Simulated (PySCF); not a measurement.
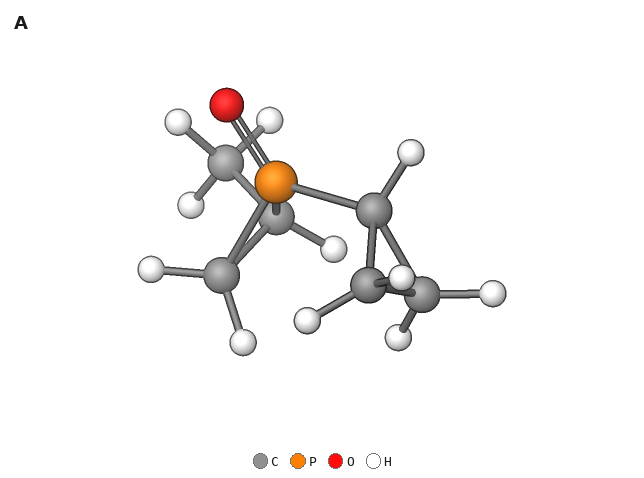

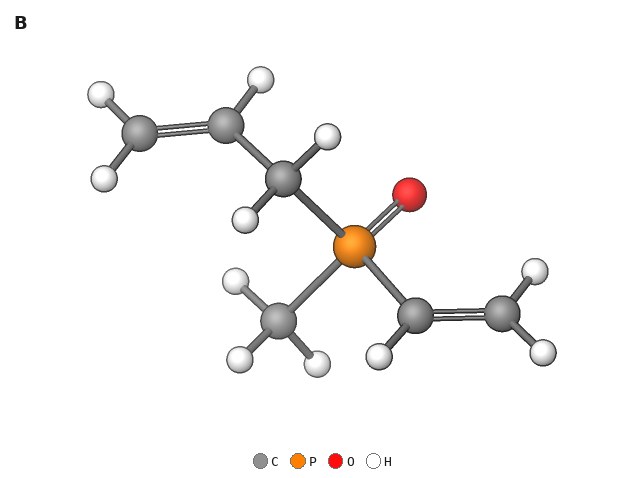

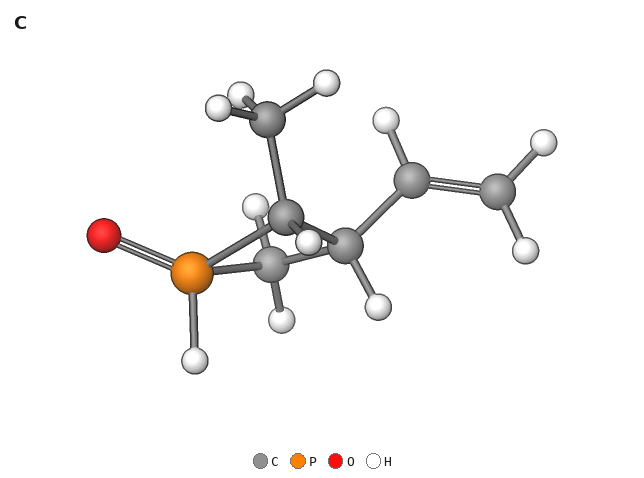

3 stationary structures of one formula. Geometries: GFN2-xTB. Electronic energies: PBE0/pcSseg-1 (PySCF 2.14.0), without zero-point energy. No frequency run is at hand to confirm each as a minimum. Each is one conformer, not always the lowest.

> Which is lowest in energy, and by how much?

B is lowest; C lies 4.0 kcal/mol above it, A lies 15.0 kcal/mol above it. A is `C[C@@H]1C[P@@]1(=O)C1CC1`, B is `C=CC[P@@](C)(=O)C=C`, C is `C=C[C@@H]1C[P@H](=O)[C@@H]1C`.

The geometry is semi-empirical. Around P such bond lengths and angles can be off by a tenth of an ångström or more and by several degrees, and values that hang on the shape move with them.

Time and hardware: 3 timed runs behind this (PBE0/pcSseg-1 NMR shielding; inputs of 19 atoms) took 91 s to 1.8 min of wall time each, on one thread (processor not recorded).
